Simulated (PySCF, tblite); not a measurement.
# C5H9AsO2: geometry, infrared bands, NMR shifts, spin-spin couplings, electronic excitations and core binding energies, part 3 of 3

tblite 0.8.0 and PySCF 2.14.0. Atoms count from 0. Earlier steps stand in the parts before.

**9. Core-electron binding energies: SCAN, X2C**

Job settings and geometry (Å):

```
{"job": {"kind": "xps"}, "charge": 0, "multiplicity": 1}
O      2.681488    -1.001098     0.798094
C      2.654045    -0.525665    -0.301024
O      1.623486     0.105361    -0.855507
C      0.437475     0.247904    -0.060666
C     -0.453523    -0.983861    -0.175040
C     -1.781432    -0.684309     0.511751
As    -2.151994     1.270007     0.243113
C     -0.342937     1.451474    -0.546400
H      3.499924    -0.542148    -1.020247
H      0.743573     0.381199     0.990035
H     -0.608121    -1.184205    -1.249145
H      0.046023    -1.865317     0.255518
H     -2.607554    -1.277573     0.096564
H     -1.738335    -0.884005     1.591512
H     -1.701433     1.676887     1.645892
H      0.122446     2.407942    -0.270883
H     -0.438662     1.419532    -1.642965
```

Method: delta-SCF UKS SCAN, pcX-2 on the ionised atom, pcseg-1 elsewhere, spin-free X2C.

What it wrote:

```text
ground state, core basis on atom 0 (O), 201 functions
  cycle   1  E = -2601.63821311  |g| = 9.60e-01
  cycle   2  E = -2600.93962411  |g| = 2.08e+00
  cycle   3  E = -2601.77238057  |g| = 4.60e-01
  cycle   4  E = -2601.81158764  |g| = 1.49e-01
  cycle   5  E = -2601.81569955  |g| = 4.09e-02
  cycle   6  E = -2601.81603822  |g| = 1.58e-02
  cycle   7  E = -2601.81608629  |g| = 6.18e-03
  cycle   8  E = -2601.81609622  |g| = 2.04e-03
  cycle   9  E = -2601.81609672  |g| = 4.50e-04
  E(ground) = -2601.73507869 Eh
hole in O 1s of atom 0
  cycle   1  E = -2581.21777356  |g| = 2.22e+00
  cycle   2  E = -2579.58924572  |g| = 2.40e+00
  cycle   3  E = -2581.56384511  |g| = 8.67e-01
  cycle   4  E = -2582.00587685  |g| = 3.33e-01
  cycle   5  E = -2582.04022971  |g| = 1.06e-01
  cycle   6  E = -2582.04456968  |g| = 2.92e-02
  cycle   7  E = -2582.04507181  |g| = 1.49e-02
  cycle   8  E = -2582.04514198  |g| = 7.76e-03
  cycle   9  E = -2582.04517156  |g| = 2.07e-03
  cycle  10  E = -2582.04517332  |g| = 1.03e-03
  cycle  11  E = -2582.04517531  |g| = 5.30e-04
  cycle  12  E = -2582.04517431  |g| = 2.46e-04
  E(ion) = -2581.96504494 Eh   <S^2> = 0.7679   hole on atom = 1.000   binding energy = 537.970 eV
ground state, core basis on atom 1 (C), 201 functions
  cycle   1  E = -2601.79271044  |g| = 8.51e-02
  cycle   2  E = -2601.78834153  |g| = 1.63e-01
  cycle   3  E = -2601.79327734  |g| = 3.23e-02
  cycle   4  E = -2601.79343267  |g| = 1.67e-02
  cycle   5  E = -2601.79348492  |g| = 1.40e-03
  cycle   6  E = -2601.79348281  |g| = 2.93e-04
  E(ground) = -2601.71511724 Eh
hole in C 1s of atom 1
  cycle   1  E = -2590.41988452  |g| = 1.50e+00
  cycle   2  E = -2587.24426887  |g| = 2.76e+00
  cycle   3  E = -2590.68709659  |g| = 6.87e-01
  cycle   4  E = -2589.77561976  |g| = 1.06e+00
  cycle   5  E = -2590.86449889  |g| = 3.94e-01
  cycle   6  E = -2590.91627714  |g| = 2.94e-01
  cycle   7  E = -2590.95355085  |g| = 1.57e-01
  cycle   8  E = -2590.83078315  |g| = 3.86e-01
  cycle   9  E = -2590.95420176  |g| = 1.43e-01
  cycle  10  E = -2590.96805431  |g| = 5.84e-02
  cycle  11  E = -2590.96763428  |g| = 5.99e-02
  cycle  12  E = -2590.97066104  |g| = 9.24e-03
  cycle  13  E = -2590.97059666  |g| = 1.36e-02
  cycle  14  E = -2590.97075353  |g| = 2.98e-03
  cycle  15  E = -2590.97076345  |g| = 1.32e-03
  cycle  16  E = -2590.97076207  |g| = 6.23e-04
  cycle  17  E = -2590.97076403  |g| = 4.08e-04
  E(ion) = -2590.89083765 Eh   <S^2> = 0.9641   hole on atom = 1.000   binding energy = 294.544 eV
ground state, core basis on atom 2 (O), 201 functions
  cycle   1  E = -2601.81637408  |g| = 1.04e-01
  cycle   2  E = -2601.81360154  |g| = 1.31e-01
  cycle   3  E = -2601.81571584  |g| = 7.69e-02
  cycle   4  E = -2601.81682096  |g| = 1.35e-02
  cycle   5  E = -2601.81685651  |g| = 1.83e-03
  cycle   6  E = -2601.81685614  |g| = 4.69e-04
  E(ground) = -2601.73666934 Eh
hole in O 1s of atom 2
  cycle   1  E = -2581.15857439  |g| = 2.23e+00
  cycle   2  E = -2578.48857462  |g| = 3.11e+00
  cycle   3  E = -2581.29685497  |g| = 1.18e+00
  cycle   4  E = -2581.79649670  |g| = 7.04e-01
  cycle   5  E = -2581.93998098  |g| = 3.39e-01
  cycle   6  E = -2581.99013958  |g| = 8.54e-02
  cycle   7  E = -2581.99277526  |g| = 2.67e-02
  cycle   8  E = -2581.99311044  |g| = 9.08e-03
  cycle   9  E = -2581.99315331  |g| = 2.37e-03
  cycle  10  E = -2581.99315679  |g| = 7.88e-04
  cycle  11  E = -2581.99315803  |g| = 3.09e-04
  E(ion) = -2581.91299293 Eh   <S^2> = 0.7639   hole on atom = 1.000   binding energy = 539.430 eV
ground state, core basis on atom 3 (C), 201 functions
  cycle   1  E = -2601.78949039  |g| = 9.19e-02
  cycle   2  E = -2601.78580614  |g| = 1.57e-01
  cycle   3  E = -2601.79011660  |g| = 3.94e-02
  cycle   4  E = -2601.79028488  |g| = 2.74e-02
  cycle   5  E = -2601.79042734  |g| = 1.65e-03
  cycle   6  E = -2601.79042923  |g| = 5.03e-04
  cycle   7  E = -2601.79043059  |g| = 1.32e-04
  E(ground) = -2601.71199780 Eh
hole in C 1s of atom 3
  cycle   1  E = -2590.47424948  |g| = 1.52e+00
  cycle   2  E = -2587.19182250  |g| = 2.82e+00
  cycle   3  E = -2590.60054898  |g| = 9.76e-01
  cycle   4  E = -2590.88879461  |g| = 6.46e-01
  cycle   5  E = -2591.02108121  |g| = 2.53e-01
  cycle   6  E = -2591.04155734  |g| = 1.26e-01
  cycle   7  E = -2591.04742062  |g| = 2.30e-02
  cycle   8  E = -2591.04765217  |g| = 8.41e-03
  cycle   9  E = -2591.04770260  |g| = 3.66e-03
  cycle  10  E = -2591.04771256  |g| = 2.33e-03
  cycle  11  E = -2591.04771528  |g| = 9.76e-04
  cycle  12  E = -2591.04771564  |g| = 3.22e-04
  E(ion) = -2590.96833934 Eh   <S^2> = 0.7749   hole on atom = 1.000   binding energy = 292.350 eV
ground state, core basis on atom 4 (C), 201 functions
  cycle   1  E = -2601.78819369  |g| = 5.90e-02
  cycle   2  E = -2601.78812598  |g| = 2.70e-02
  cycle   3  E = -2601.78810959  |g| = 2.88e-02
  cycle   4  E = -2601.78826278  |g| = 1.11e-02
  cycle   5  E = -2601.78829038  |g| = 1.28e-03
  cycle   6  E = -2601.78829074  |g| = 4.48e-04
  E(ground) = -2601.70966010 Eh
hole in C 1s of atom 4
  cycle   1  E = -2590.52894879  |g| = 1.52e+00
  cycle   2  E = -2589.60179142  |g| = 1.99e+00
  cycle   3  E = -2591.03611799  |g| = 3.82e-01
  cycle   4  E = -2591.07996102  |g| = 2.17e-01
  cycle   5  E = -2591.09927522  |g| = 7.04e-02
  cycle   6  E = -2591.10087885  |g| = 2.87e-02
  cycle   7  E = -2591.10111769  |g| = 1.59e-02
  cycle   8  E = -2591.10121091  |g| = 5.74e-03
  cycle   9  E = -2591.10122593  |g| = 1.92e-03
  cycle  10  E = -2591.10122838  |g| = 9.54e-04
  cycle  11  E = -2591.10122853  |g| = 4.74e-04
  E(ion) = -2591.02167303 Eh   <S^2> = 0.7691   hole on atom = 1.000   binding energy = 290.835 eV
ground state, core basis on atom 5 (C), 201 functions
  cycle   1  E = -2601.78901117  |g| = 5.83e-02
  cycle   2  E = -2601.78895512  |g| = 2.35e-02
  cycle   3  E = -2601.78896049  |g| = 2.28e-02
  cycle   4  E = -2601.78908509  |g| = 5.57e-03
  cycle   5  E = -2601.78909198  |g| = 1.13e-03
  cycle   6  E = -2601.78909202  |g| = 3.49e-04
  E(ground) = -2601.71035241 Eh
hole in C 1s of atom 5
  cycle   1  E = -2590.52745829  |g| = 1.52e+00
  cycle   2  E = -2589.47286461  |g| = 2.03e+00
  cycle   3  E = -2591.04272840  |g| = 3.92e-01
  cycle   4  E = -2591.09714305  |g| = 1.96e-01
  cycle   5  E = -2591.11185743  |g| = 8.56e-02
  cycle   6  E = -2591.11448911  |g| = 2.32e-02
  cycle   7  E = -2591.11459031  |g| = 1.91e-02
  cycle   8  E = -2591.11472619  |g| = 5.58e-03
  cycle   9  E = -2591.11474243  |g| = 1.84e-03
  cycle  10  E = -2591.11474739  |g| = 9.18e-04
  cycle  11  E = -2591.11474561  |g| = 3.12e-04
  E(ion) = -2591.03491595 Eh   <S^2> = 0.7728   hole on atom = 1.000   binding energy = 290.493 eV
ground state, core basis on atom 7 (C), 201 functions
  cycle   1  E = -2601.78910812  |g| = 5.72e-02
  cycle   2  E = -2601.78907965  |g| = 1.88e-02
  cycle   3  E = -2601.78904223  |g| = 2.23e-02
  cycle   4  E = -2601.78917434  |g| = 3.63e-03
  cycle   5  E = -2601.78917867  |g| = 1.22e-03
  cycle   6  E = -2601.78917599  |g| = 4.56e-04
  E(ground) = -2601.71062311 Eh
hole in C 1s of atom 7
  cycle   1  E = -2590.52639670  |g| = 1.52e+00
  cycle   2  E = -2589.53406641  |g| = 2.00e+00
  cycle   3  E = -2591.04082408  |g| = 3.92e-01
  cycle   4  E = -2591.08968342  |g| = 2.24e-01
  cycle   5  E = -2591.10642052  |g| = 1.32e-01
  cycle   6  E = -2591.11282320  |g| = 3.63e-02
  cycle   7  E = -2591.11332397  |g| = 1.16e-02
  cycle   8  E = -2591.11338430  |g| = 4.17e-03
  cycle   9  E = -2591.11339327  |g| = 1.67e-03
  cycle  10  E = -2591.11339577  |g| = 8.04e-04
  cycle  11  E = -2591.11339525  |g| = 3.19e-04
  E(ion) = -2591.03367193 Eh   <S^2> = 0.7712   hole on atom = 1.000   binding energy = 290.535 eV
```

It took 3.1 min on 1 thread of Arm Neoverse N1, shared host; peak memory 0.84 GiB.

The holes in one table. −ε is the ground-state orbital energy:

```csv
hole,stands for,environment,ΔSCF (eV),−ε (eV),⟨S²⟩
O1s on O0,O0,ester carbonyl oxygen,537.97,516.5,0.768
C1s on C1,C1,ester carbonyl carbon,294.54 (doubtful),277.1,0.964
O1s on O2,O2,ester alkoxy oxygen,539.43,518.1,0.764
C1s on C3,C3,sp3 CH bonded to O,292.35,275.6,0.775
C1s on C4,C4,sp3 CH2 in a ring,290.83,274.0,0.769
C1s on C5,C5,sp3 CH2 bonded to As,290.49,274.1,0.773
C1s on C7,C7,sp3 CH2 bonded to As,290.53,274.1,0.771
```

Doubtful: the ion did not converge, its hole moved, or its ⟨S²⟩ is well above 0.75.

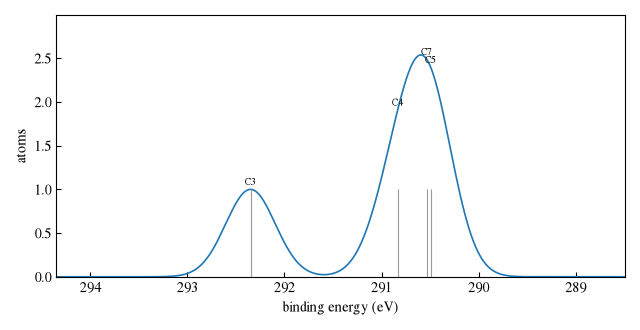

The C1s photoelectron lines, weighted by the number of atoms. Only 4 of the 5 C atoms are covered by sound results. Lines are broadened to a width of 0.60 eV (Gaussian).

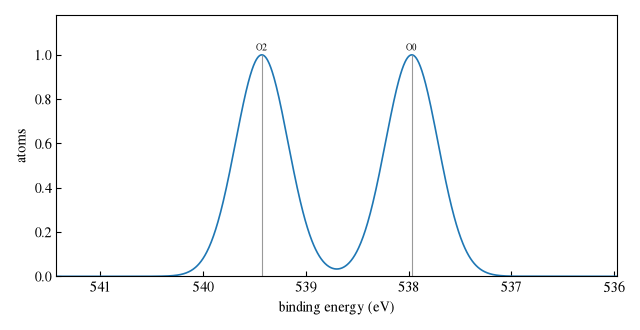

The O1s photoelectron lines, weighted by the number of atoms. Lines are broadened to a width of 0.60 eV (Gaussian).

**10. Run by run: NMR shifts**

Shifts (ppm) of some atoms, chosen among heavy atoms and hydrogens apart, with basis size and wall time:

```csv
run,C7,C5,H14,H11,O0,O2,As6,functions,time
PBE0/pcSseg-1,27.3,13.5,3.45,2.46,446.1,244.6,372,205,72 s
mPW1PW91/pcSseg-1,27.5,13.8,3.43,2.45,445.0,243.4,370,205,65 s
```

**11. Results**

This closing draws on all 3 parts.

```
                                                    quantity                                                     value
                   strongest single infrared mode (GFN2-xTB)                                     1871 cm⁻¹, 772 km/mol
                                zero-point energy (GFN2-xTB)                                             81.6 kcal/mol
                                                 point group                                                        C1
                        rotational constants (main isotopes)                                      3.85, 0.69, 0.63 GHz
                      ¹³C shifts against TMS (PBE0/pcSseg-1)                         164.3, 77.5, 34.4, 27.3, 13.5 ppm
                       ¹H shifts against TMS (PBE0/pcSseg-1)  7.86, 4.86, 3.45, 2.46, 1.85, 1.79, 1.53, 1.50, 1.14 ppm
                      ¹⁷O shifts against H2O (PBE0/pcSseg-1)                                          446.1, 244.6 ppm
                    ⁷⁵As shifts against AsH3 (PBE0/pcSseg-1)                                                   372 ppm
        largest coupling of the table (B3LYP/pcSseg-1+pcJ-1)                                   ¹J(C,H) C1–H8, 230.9 Hz
                             lowest singlet (PBE0/def2-SVPD)                               5.88 eV (211 nm), f = 0.005
                    brightest single state of those computed                               state 8, 7.62 eV, f = 0.165
                                              lowest triplet                                                   5.13 eV
                           vertical ionisation energy (ΔSCF)                                                   9.15 eV
C1s binding energies, SCAN/pcX-2 (standing for 4 of 5 atoms)             C3 292.35, C4 290.83, C7 290.53, C5 290.49 eV
                            O1s binding energies, SCAN/pcX-2                                   O2 539.43, O0 537.97 eV
                                   range of the shift of As6                                            370 to 372 ppm
```

In words: No mode is imaginary among the 45: a minimum at this level. The strongest single mode, at 1871 cm⁻¹, moves mainly H14. Unscaled tight-binding wavenumbers are off by several per cent, some by more. Its intensities can rank the bands wrongly. The optimisation took 9 steps and gained 0.103 eV; among the close pairs (by a distance rule), O2–C3 changed most, from 1.399 to 1.435 Å (PBE0/def2-SVP). The most deshielded carbon is C1 (ester carbonyl carbon), at 164.3 ppm: it is a carbonyl in resonance with an O or N lone pair, the region of acids, esters and amides. At PBE0/pcSseg-1: The largest span, 693 ppm, is at O0, where the paramagnetic term is -514 ppm. In the run at B3LYP/pcSseg-1+pcJ-1, the largest coupling of the table is C1–H8, 230.9 Hz, of which the Fermi-contact term gives 230.5 Hz. Couplings across rotatable bonds belong to this one conformer; where others are populated, the observed values are averages. The first singlet state (HOMO−1→LUMO 0.77, HOMO−2→LUMO 0.08) lies at 5.88 eV and is weak; of the 10 states computed, the strongest absorption comes from state 8 at 7.62 eV. The lowest triplet lies 0.76 eV below the lowest singlet (triplets in Tamm-Dancoff, singlets in full TDDFT). C3 (sp3 CH bonded to O) binds its C1s electron 1.86 eV more tightly than C5 (sp3 CH2 bonded to As). Only 4 of the 5 C atoms are covered by sound results. O2 (ester alkoxy oxygen) binds its O1s electron 1.46 eV more tightly than O0 (ester carbonyl oxygen). Spin-orbit coupling is left out, which matters for shieldings and couplings at and beside the heavy atoms.
